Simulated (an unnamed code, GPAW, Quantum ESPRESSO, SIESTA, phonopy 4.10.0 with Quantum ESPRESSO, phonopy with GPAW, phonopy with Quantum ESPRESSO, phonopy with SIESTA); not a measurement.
**NaSrI3 (Pm-3m): zone-centre modes from displaced atoms**

Is this structure of NaSrI3 (Pm-3m) stable at the zone centre, and do the programs agree?

Program: Quantum ESPRESSO 7.5. Level of theory: DFT LDA, plane waves, GBRV ultrasoft pseudopotentials (first level). Results are calculated unless marked as measured.

The structure was built from a prototype and need not be the compound's stable phase.

## 1. Set-up

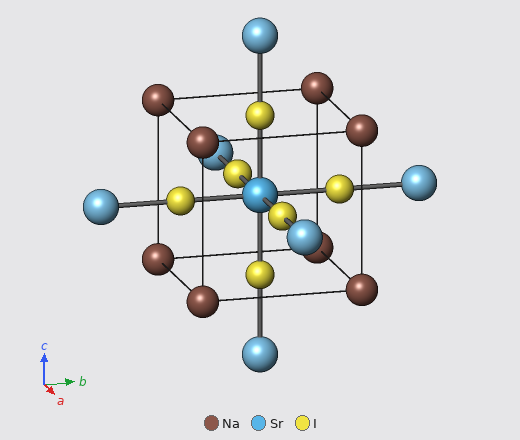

The cell as given, slightly off an axis (sodium brown, strontium blue, iodine yellow). Some periodic images of atoms are drawn too.

Coordinates:

```cif
data_structure
_symmetry_space_group_name_H-M 'P 1'
_symmetry_Int_Tables_number 1
_cell_length_a 6.6248
_cell_length_b 6.6248
_cell_length_c 6.6248
_cell_angle_alpha 90.000
_cell_angle_beta 90.000
_cell_angle_gamma 90.000
_cell_volume 290.75
loop_
_atom_site_label
_atom_site_type_symbol
_atom_site_fract_x
_atom_site_fract_y
_atom_site_fract_z
_atom_site_occupancy
Na1 Na 0.00000 0.00000 0.00000 1
Sr2 Sr 0.50000 0.50000 0.50000 1
I3 I 0.50000 0.50000 0.00000 1
I4 I 0.50000 0.00000 0.50000 1
I5 I 0.00000 0.50000 0.50000 1
```

## 2. A probe with smearing

A cheap run with smearing and empty bands tells whether the crystal has a gap, which sets the smearing width and the k meshes later on.

This step: DFT LDA, scalar-relativistic, plane waves, PAW; PAW set soft_1 (unnamed code).

The input, input.yaml:

```yaml
crystal:
  lattice:
    - [6.6248, 0.0, 0.0]
    - [0.0, 6.6248, 0.0]
    - [0.0, 0.0, 6.6248]
  atoms:
    - { symbol: Na, position: [0.0, 0.0, 0.0] }
    - { symbol: Sr, position: [0.5, 0.5, 0.5] }
    - { symbol: I, position: [0.5, 0.5, 0.0] }
    - { symbol: I, position: [0.5, 0.0, 0.5] }
    - { symbol: I, position: [0.0, 0.5, 0.5] }
kpoints:
  mp_grid: { grid: [4, 4, 4] }
hamiltonian:
  xc: lda
  pseudopotentials: { kind: paw, paw: { folder: soft_1 }, xc_functional: pbe }
scf:
  occupations: { method: gaussian, width: 0.1 }
output:
  forces: true
  stress: true
  eigenvalues: true
```

Command:

```sh
dft run input.yaml --threads 4 --pin off --max-ram 9216MiB --backend cpu --events-out ev --progress --plain --runs-dir out
```

Numbers of over 12 decimals in the logs are rounded to 6 here.

What it wrote:

```text
Engine: dft, x86_64-unknown-linux-gnu
Pseudopotentials: kind: paw
Pseudopotential: Na, paw, valence charge 9, recommended cutoff 420 eV (normal), soft_1/Na.paw
Pseudopotential: Sr, paw, valence charge 10, recommended cutoff 420 eV (normal), soft_1/Sr.paw
Pseudopotential: I, paw, valence charge 17, recommended cutoff 420 eV (normal), soft_1/I.paw
Functional definition: SPW92
  exchange = slater_x
  correlation = pw_c
Crystal: 5 atoms, lattice volume = 290.749 Å³
Basis set: ecut = 420 eV, 5695 PW (Γ)
Bands: 42, of which v1, the nominal top of the filled ones, is band 35 counted from 1 (34 counted from 0)
Symmetry: 48 space group operations
Space group: Pm-3m (ITA 221), of the structure as read, at distance tolerance 6.6e-5 Å
k-points: 10 of 64
Non-local potential: Na, projectors of the file, l = 0: 3, l = 1: 2, l = 2: 1
Non-local potential: Sr, projectors of the file, l = 0: 3, l = 1: 2, l = 2: 2
[...]
--- Forces (eV/Å), atoms counted from 1 ---
  atom   1  Na    -0.00000000     0.00000000     0.00000000
  atom   2  Sr    -0.00000000    -0.00000000    -0.00000000
  atom   3  I      0.00000000     0.00000000    -0.00000000
  atom   4  I      0.00000000    -0.00000000    -0.00000000
  atom   5  I      0.00000000     0.00000000     0.00000000
  max |Σ_I F_I| component: 9.14e-29 eV/Å
--- Stress (GPa, compression-positive) ---
       -2.133342       0.000000       0.000000
        0.000000      -2.133342       0.000000
        0.000000       0.000000      -2.133342
  P = ⅓ Tr σ = -2.1333 GPa (-21.333 kbar)
--- Band table (eV; the first three rows and the last of 10) ---
  k-point 0: bands = [... 31 lower, 0.4745, 0.6236, 0.6236, 0.6236, 3.1691, 4.9822, 4.9822, 4.9822, ... 2 higher]
  k-point 1: bands = [... 31 lower, 0.3639, 0.4311, 0.5831, 0.5831, 3.5722, 5.0202, 5.2636, 5.3847, ... 2 higher]
  k-point 2: bands = [... 31 lower, 0.1983, 0.3892, 0.5748, 0.5748, 4.1455, 4.9668, 5.0605, 5.7609, ... 2 higher]
  k-point 9: bands = [... 31 lower, -0.2978, 0.9003, 0.9003, 0.9003, 3.6830, 6.3142, 6.3142, 6.3142, ... 2 higher]
[key lines of the parts left out:]
SCF converged after 9 iterations
Free energy (F): -26984.652569 eV
Fermi energy:    2.039066 eV
```

It took 2.7 s on 4 threads of Intel Xeon at 2.70GHz, shared host; peak memory 0.62 GiB.

Worked out from the results:

- pressure: -2.133 GPa
- gap on the k-mesh: 2.269 eV
- volume per atom: 58.15 Å³

A gap of 2.3 eV opens on this mesh, so the crystal is taken as an insulator; the start stands at -2.1 GPa.

## 3. Relaxing the cell, Quantum ESPRESSO LDA

A level has its own equilibrium cell, which is sought here; levels that aren't relaxed below take the first one's cell. Plane waves with GBRV ultrasoft potentials: the basis doesn't move with the atoms and converges with the cutoff.

This step: DFT LDA, plane waves, GBRV ultrasoft pseudopotentials (Quantum ESPRESSO 7.5).

The input, relax.py:

```python
import os
import numpy as np
from ase.io import read, write
from ase.calculators.espresso import Espresso, EspressoProfile
from ase.constraints import FixSymmetry
from ase.optimize import BFGS
from ase.filters import FrechetCellFilter

def calculator(label):
    return Espresso(profile=EspressoProfile(command='mpirun -n 4 pw.x -nk 4', pseudo_dir=os.path.abspath('pseudo')), directory=label,
                    pseudopotentials={'Na': 'Na.upf', 'Sr': 'Sr.upf', 'I': 'I.upf'}, kpts=(4, 4, 4),
                    input_data=dict(ecutwfc=61.0, ecutrho=366.0, occupations='smearing', smearing='gaussian', degauss=0.002, conv_thr=1e-10,
                                    mixing_beta=0.7, electron_maxstep=200, tprnfor=True, tstress=True, disk_io='none'))

atoms = read('POSCAR')
atoms.set_constraint(FixSymmetry(atoms, symprec=1e-3))
atoms.calc = calculator('relax')
opt = BFGS(FrechetCellFilter(atoms), trajectory='relax.traj')
if not opt.run(fmax=0.002, steps=80):
    raise RuntimeError('relaxation not converged')
print('cell', atoms.cell.cellpar().round(4), 'volume per atom', round(atoms.get_volume() / len(atoms), 4))
```

The input, POSCAR:

```
Na Sr I 
 1.0000000000000000
     6.6247999999999996    0.0000000000000000    0.0000000000000000
     0.0000000000000000    6.6247999999999996    0.0000000000000000
     0.0000000000000000    0.0000000000000000    6.6247999999999996
 Na  Sr  I  
   1   1   3
Direct
  0.0000000000000000  0.0000000000000000  0.0000000000000000
  0.5000000000000000  0.5000000000000000  0.5000000000000000
  0.5000000000000000  0.5000000000000000  0.0000000000000000
  0.5000000000000000  0.0000000000000000  0.5000000000000000
  0.0000000000000000  0.5000000000000000  0.5000000000000000
```

Command:

```sh
python relax.py
```

What it wrote:

```text
[clock times left out]
Step          Energy          fmax
BFGS:    0    -4896.042213        0.778863
BFGS:    1    -4896.067868        0.759627
BFGS:    2    -4896.401860        0.335712
BFGS:    3    -4896.456678        0.118355
BFGS:    4    -4896.463734        0.011444
BFGS:    5    -4896.463744        0.000306
cell [ 6.1994  6.1994  6.1994 90.     90.     90.    ] volume per atom 47.6509
```

Step by step:

| step | energy less that of the first step (eV) | volume (Å³) |
| --- | --- | --- |
| 1 | 0.0000 | 290.75 |
| 2 | -0.0257 | 288.81 |
| 3 | -0.3596 | 256.16 |
| 4 | -0.4145 | 232.93 |
| 5 | -0.4215 | 238.78 |
| 6 | -0.4215 | 238.25 |

```csv
"conventional cell, symmetrised",before,after,change
a (Å),6.625,6.199,-6.4 %
b (Å),6.625,6.199,-6.4 %
c (Å),6.625,6.199,-6.4 %
volume (Å³/atom),58.15,47.65,-18.1 %
```

The relaxed structure:

```cif
data_structure
_symmetry_space_group_name_H-M 'P 1'
_symmetry_Int_Tables_number 1
_cell_length_a 6.1994
_cell_length_b 6.1994
_cell_length_c 6.1994
_cell_angle_alpha 90.000
_cell_angle_beta 90.000
_cell_angle_gamma 90.000
_cell_volume 238.25
loop_
_atom_site_label
_atom_site_type_symbol
_atom_site_fract_x
_atom_site_fract_y
_atom_site_fract_z
_atom_site_occupancy
Na1 Na 0.00000 0.00000 0.00000 1
Sr2 Sr 0.50000 0.50000 0.50000 1
I3 I 0.50000 0.50000 0.00000 1
I4 I 0.50000 0.00000 0.50000 1
I5 I 0.00000 0.50000 0.50000 1
```

Worked out from the results:

| Quantity | Value |
| --- | --- |
| volume per atom | 47.65 Å³ |

The cutoff is raised for this step, since the stress converges more slowly than the forces and a low one would shrink the cell.

## 4. Displaced cells, Quantum ESPRESSO LDA (own cell)

At the zone centre all cells move alike, so single atoms of the unit cell are moved, by 0.03 Å along the few directions that symmetry leaves unlike.

The input, forces.py:

```python
import os
import numpy as np
from ase.io import read, write
from ase.calculators.espresso import Espresso, EspressoProfile
from glob import glob

def calculator(label):
    return Espresso(profile=EspressoProfile(command='mpirun -n 4 pw.x -nk 4', pseudo_dir=os.path.abspath('pseudo')), directory=label,
                    pseudopotentials={'Na': 'Na.upf', 'Sr': 'Sr.upf', 'I': 'I.upf'}, kpts=(4, 4, 4),
                    input_data=dict(ecutwfc=45.0, ecutrho=270.0, occupations='smearing', smearing='gaussian', degauss=0.002, conv_thr=1e-10,
                                    mixing_beta=0.7, electron_maxstep=200, tprnfor=True, tstress=False, disk_io='none'))

forces = []
for name in sorted(glob('POSCAR-*')):
    atoms = read(name, format='vasp')
    atoms.calc = calculator(name.replace('POSCAR', 'disp'))
    forces.append(atoms.get_forces())
    print(name, 'energy', round(atoms.get_potential_energy(), 6), 'eV  largest force', round(float(abs(forces[-1]).max()), 5), 'eV/A', flush=True)
np.save('forces.npy', np.array(forces))
```

The input, POSCAR:

```
Na Sr I 
 1.0000000000000000
     6.1993625999999997    0.0000000000000000    0.0000000000000000
     0.0000000000000000    6.1993625999999997    0.0000000000000000
     0.0000000000000000    0.0000000000000000    6.1993625999999997
 Na  Sr  I  
   1   1   3
Direct
  0.0000000000000000  0.0000000000000000  0.0000000000000000
  0.5000000000000000  0.5000000000000000  0.5000000000000000
  0.5000000000000000  0.5000000000000000  0.0000000000000000
  0.5000000000000000  0.0000000000000000  0.5000000000000000
  0.0000000000000000  0.5000000000000000  0.5000000000000000
```

The input, displace.py:

```python
import phonopy
from phonopy.interface.calculator import read_crystal_structure, write_supercells_with_displacements

cell, info = read_crystal_structure('POSCAR', interface_mode='vasp')
ph = phonopy.Phonopy(cell, supercell_matrix=[1, 1, 1], primitive_matrix='P')
ph.generate_displacements(distance=0.03)
write_supercells_with_displacements('vasp', ph.supercell, ph.supercells_with_displacements)
ph.save('phonopy_disp.yaml')
print(len(ph.supercells_with_displacements), 'displaced supercells of', len(ph.supercell), 'atoms')
```

Command:

```sh
python displace.py
python forces.py
```

What it wrote:

```text
POSCAR-001 energy -4896.461742 eV  largest force 0.01508 eV/A
POSCAR-002 energy -4896.459285 eV  largest force 0.15383 eV/A
POSCAR-003 energy -4896.460107 eV  largest force 0.12905 eV/A
```

Hardware: 4 MPI ranks.

The largest force components lie between 0.015 and 0.15 eV/Å. The forces are taken at 45 Ry, well under the cutoff of the relaxation, so they carry a larger basis error.

## 5. Force constants by phonopy, Quantum ESPRESSO LDA (own cell)

Forces over shifts give the constants, symmetry fills in the rest, and the drift of the forces is removed so that the acoustic modes vanish at Γ.

The input, phonons.py:

```python
import numpy as np
import phonopy

ph = phonopy.load('phonopy_disp.yaml', produce_fc=False, is_nac=False)
f = np.load('forces.npy')
ph.forces = f - f.mean(axis=1, keepdims=True)
ph.produce_force_constants()
ph.symmetrize_force_constants()
ph.run_qpoints([[0, 0, 0]])
print('THz', np.round(ph.qpoints.frequencies[0], 3))
ph.set_irreps([0, 0, 0], degeneracy_tolerance=0.05)
ph.show_irreps()
```

Command:

```sh
python phonons.py
```

What it wrote:

```text
THz [-2.438 -2.438 -2.438 -0.737 -0.737 -0.737 -0.     0.     0.     1.005
  1.005  1.005  4.943  4.943  4.943]

-------------------------------
  Irreducible representations
-------------------------------
q-point: [0. 0. 0.]
Point group: m-3m
Point group at q-point: m-3m

Original rotation matrices:

     1         2         3         4         5         6
 --------  --------  --------  --------  --------  --------
  1  0  0  -1  0  0   0 -1  0   0  1  0  -1  0  0   1  0  0
  0  1  0   0 -1  0   1  0  0  -1  0  0   0 -1  0   0  1  0
  0  0  1   0  0 -1   0  0  1   0  0 -1   0  0  1   0  0 -1

     7         8         9        10        11        12
 --------  --------  --------  --------  --------  --------
  0  1  0   0 -1  0   1  0  0  -1  0  0   0 -1  0   0  1  0
 -1  0  0   1  0  0   0 -1  0   0  1  0  -1  0  0   1  0  0
  0  0  1   0  0 -1   0  0 -1   0  0  1   0  0 -1   0  0  1

    13        14        15        16        17        18
 --------  --------  --------  --------  --------  --------
 -1  0  0   1  0  0   0  1  0   0 -1  0   0  0  1   0  0 -1
  0  1  0   0 -1  0   1  0  0  -1  0  0   1  0  0  -1  0  0
  0  0 -1   0  0  1   0  0 -1   0  0  1   0  1  0   0 -1  0

    19        20        21        22        23        24
 --------  --------  --------  --------  --------  --------
  0  0  1   0  0 -1   0  0  1   0  0 -1   0  0  1   0  0 -1
  0 -1  0   0  1  0  -1  0  0   1  0  0   0  1  0   0 -1  0
  1  0  0  -1  0  0   0 -1  0   0  1  0  -1  0  0   1  0  0

    25        26        27        28        29        30
 --------  --------  --------  --------  --------  --------
  0  0 -1   0  0  1   0  0 -1   0  0  1   0  0 -1   0  0  1
  1  0  0  -1  0  0   0 -1  0   0  1  0  -1  0  0   1  0  0
  0 -1  0   0  1  0  -1  0  0   1  0  0   0  1  0   0 -1  0

    31        32        33        34        35        36
 --------  --------  --------  --------  --------  --------
  0  0 -1   0  0  1   0  1  0   0 -1  0   1  0  0  -1  0  0
[...]
37        38        39        40        41        42
 --------  --------  --------  --------  --------  --------
[...]
43        44        45        46        47        48
 --------  --------  --------  --------  --------  --------
[...]
Transformation matrix:

 1.000  0.000  0.000
 0.000  1.000  0.000
 0.000  0.000  1.000

Rotation matrices after transformation matrix:

     E         i        C4        S4       C4^2       sgh
 --------  --------  --------  --------  --------  --------
[...]
C4        S4       C4^2       sgh       C2        sgd
 --------  --------  --------  --------  --------  --------
[...]
C4^2       sgh       C2        sgd       C3        S6
 --------  --------  --------  --------  --------  --------
[...]
C2        sgd       C3        S6        C4        S4
 --------  --------  --------  --------  --------  --------
[...]
C3        S6        C2        sgd       C3        S6
 --------  --------  --------  --------  --------  --------
[...]
C4        S4        C3        S6        C4        S4
 --------  --------  --------  --------  --------  --------
[...]
0  1  0   0 -1  0   0  0  1   0  0 -1   0  0  1   0  0 -1
  1  0  0  -1  0  0   1  0  0  -1  0  0   0 -1  0   0  1  0

    C3        S6        C2        sgd       C3        S6
 --------  --------  --------  --------  --------  --------
  0 -1  0   0  1  0  -1  0  0   1  0  0   0 -1  0   0  1  0
  0  0  1   0  0 -1   0  0  1   0  0 -1   0  0 -1   0  0  1
 -1  0  0   1  0  0   0  1  0   0 -1  0   1  0  0  -1  0  0

    C2        sgd       C3        S6        C4        S4
 --------  --------  --------  --------  --------  --------
 -1  0  0   1  0  0   0  1  0   0 -1  0   1  0  0  -1  0  0
  0  0 -1   0  0  1   0  0 -1   0  0  1   0  0 -1   0  0  1
  0 -1  0   0  1  0  -1  0  0   1  0  0   0  1  0   0 -1  0

Character table:

  1 (  -2.438): T1u
    ( 3,   0.0) ( 3, 180.0) ( 1,   0.0) ( 1, 180.0) ( 1, 180.0) ( 1,   0.0)
    ( 1,   0.0) ( 1, 180.0) ( 1, 180.0) ( 1,   0.0) ( 1, 180.0) ( 1,   0.0)
    ( 1, 180.0) ( 1,   0.0) ( 1, 180.0) ( 1,   0.0) ( 0,   0.0) ( 0,   0.0)
    ( 1, 180.0) ( 1,   0.0) ( 0,   0.0) ( 0,   0.0) ( 1,   0.0) ( 1, 180.0)
    ( 0,   0.0) ( 0,   0.0) ( 1, 180.0) ( 1,   0.0) ( 0,   0.0) ( 0,   0.0)
    ( 1,   0.0) ( 1, 180.0) ( 0,   0.0) ( 0,   0.0) ( 1,   0.0) ( 1, 180.0)
    ( 0,   0.0) ( 0,   0.0) ( 1, 180.0) ( 1,   0.0) ( 0,   0.0) ( 0,   0.0)
    ( 1, 180.0) ( 1,   0.0) ( 0,   0.0) ( 0,   0.0) ( 1,   0.0) ( 1, 180.0)

  4 (  -0.737): T2u
    ( 3,   0.0) ( 3, 180.0) ( 1, 180.0) ( 1,   0.0) ( 1, 180.0) ( 1,   0.0)
    ( 1, 180.0) ( 1,   0.0) ( 1, 180.0) ( 1,   0.0) ( 1,   0.0) ( 1, 180.0)
    ( 1, 180.0) ( 1,   0.0) ( 1,   0.0) ( 1, 180.0) ( 0,   0.0) ( 0,   0.0)
    ( 1,   0.0) ( 1, 180.0) ( 0,   0.0) ( 0,   0.0) ( 1, 180.0) ( 1,   0.0)
    ( 0,   0.0) ( 0,   0.0) ( 1,   0.0) ( 1, 180.0) ( 0,   0.0) ( 0,   0.0)
    ( 1, 180.0) ( 1,   0.0) ( 0,   0.0) ( 0,   0.0) ( 1, 180.0) ( 1,   0.0)
    ( 0,   0.0) ( 0,   0.0) ( 1,   0.0) ( 1, 180.0) ( 0,   0.0) ( 0,   0.0)
    ( 1,   0.0) ( 1, 180.0) ( 0,   0.0) ( 0,   0.0) ( 1, 180.0) ( 1,   0.0)

  7 (  -0.000): T1u
[...]
10 (   1.005): T1u
[...]
13 (   4.943): T1u
    ( 3,   0.0) ( 3, 180.0) ( 1,   0.0) ( 1, 180.0) ( 1, 180.0) ( 1,   0.0)
    ( 1,   0.0) ( 1, 180.0) ( 1, 180.0) ( 1,   0.0) ( 1, 180.0) ( 1,   0.0)
    ( 1, 180.0) ( 1,   0.0) ( 1, 180.0) ( 1,   0.0) ( 0,   0.0) ( 0,   0.0)
    ( 1, 180.0) ( 1,   0.0) ( 0,   0.0) ( 0,   0.0) ( 1,   0.0) ( 1, 180.0)
    ( 0,   0.0) ( 0,   0.0) ( 1, 180.0) ( 1,   0.0) ( 0,   0.0) ( 0,   0.0)
    ( 1,   0.0) ( 1, 180.0) ( 0,   0.0) ( 0,   0.0) ( 1,   0.0) ( 1, 180.0)
    ( 0,   0.0) ( 0,   0.0) ( 1, 180.0) ( 1,   0.0) ( 0,   0.0) ( 0,   0.0)
    ( 1, 180.0) ( 1,   0.0) ( 0,   0.0) ( 0,   0.0) ( 1,   0.0) ( 1, 180.0)
```

Worked out from the results:

```
highest optical zone-centre mode (no LO-TO term) : 164.9 cm⁻¹
lowest optical zone-centre mode                  : -81.34 cm⁻¹
```

No LO-TO term; unit eigenvectors of the mass-weighted matrix. The modes at Γ (shares of kinetic energy by element, %) (negative means imaginary):

| mode | frequency (cm⁻¹) | symmetry | Na % | Sr % | I % |
| --- | --- | --- | --- | --- | --- |
| 1 | -81.3 | T1u | 91 | 0 | 9 |
| 2 | -81.3 | T1u | 91 | 0 | 9 |
| 3 | -81.3 | T1u | 91 | 0 | 9 |
| 4 | -24.6 | T2u | 0 | 0 | 100 |
| 5 | -24.6 | T2u | 0 | 0 | 100 |
| 6 | -24.6 | T2u | 0 | 0 | 100 |
| 7 | 0.0 | T1u | 5 | 18 | 77 |
| 8 | 0.0 | T1u | 5 | 18 | 77 |
| 9 | 0.0 | T1u | 5 | 18 | 77 |
| 10 | 33.5 | T1u | 5 | 29 | 66 |
| 11 | 33.5 | T1u | 5 | 29 | 66 |
| 12 | 33.5 | T1u | 5 | 29 | 66 |
| 13 | 164.9 | T1u | 0 | 53 | 47 |
| 14 | 164.9 | T1u | 0 | 53 | 47 |
| 15 | 164.9 | T1u | 0 | 53 | 47 |

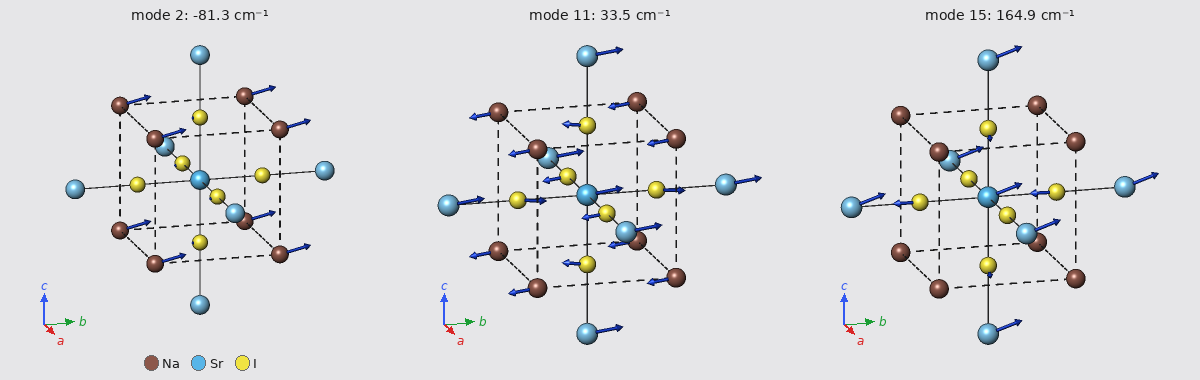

Displacement patterns of modes 2, 11 and 15 at Γ; arrows are exaggerated. Some periodic images of atoms are drawn too.

The lowest optical mode at Γ is imaginary, 81i cm⁻¹.

## 6. Forces on displaced atoms, GPAW LDA dzp

Atomic orbitals (dzp) on a grid make a smaller and less complete basis than plane waves.

This step: DFT LDA, scalar-relativistic, numerical atomic orbitals (dzp), GPAW PAW setups (GPAW 26.7.0).

The input, forces.py:

```python
import os
import numpy as np
from ase.io import read, write
from gpaw import GPAW, FermiDirac
from glob import glob
from ase.parallel import parprint, world

def calculator(label):
    return GPAW(mode='lcao', basis='dzp', h=0.14, xc='LDA', kpts={'size': (4, 4, 4), 'gamma': True},
                occupations=FermiDirac(0.01), convergence={'density': 1e-7}, maxiter=200, txt=label + '.txt')

forces = []
for name in sorted(glob('POSCAR-*')):
    atoms = read(name, format='vasp')
    atoms.calc = calculator(name.replace('POSCAR', 'disp'))
    forces.append(atoms.get_forces())
    parprint(name, 'energy', round(atoms.get_potential_energy(), 6), 'eV  largest force', round(float(abs(forces[-1]).max()), 5), 'eV/A', flush=True)
if world.rank == 0:
    np.save('forces.npy', np.array(forces))
```

POSCAR is that of step 4.

displace.py is that of step 4.

Command:

```sh
python displace.py
mpirun -n 4 gpaw python forces.py
```

What it wrote:

```text
POSCAR-001 energy -15.091056 eV  largest force 0.01692 eV/A
POSCAR-002 energy -15.088655 eV  largest force 0.16628 eV/A
POSCAR-003 energy -15.089671 eV  largest force 0.13341 eV/A
```

Worked out from the results:

| Item | Value |
| --- | --- |
| net force left over, by displaced cell | 3.90e-4, 0.00216, 0.00565 eV/Å |

The largest force components lie between 0.017 and 0.17 eV/Å.

(Continued in part 2 of 3.)

[Host names and launcher messages were left out of these logs when they were recorded.]

[Logs are printed without paths, hosts, clocks, repeated set-up lines and the standing remarks that a program may print on its own settings, such as how far it seeks lower states.]

[Hosts, paths, dates, database ids (printed as entryN), source tags and the programs' standing remarks are cut or masked in the printed files.]
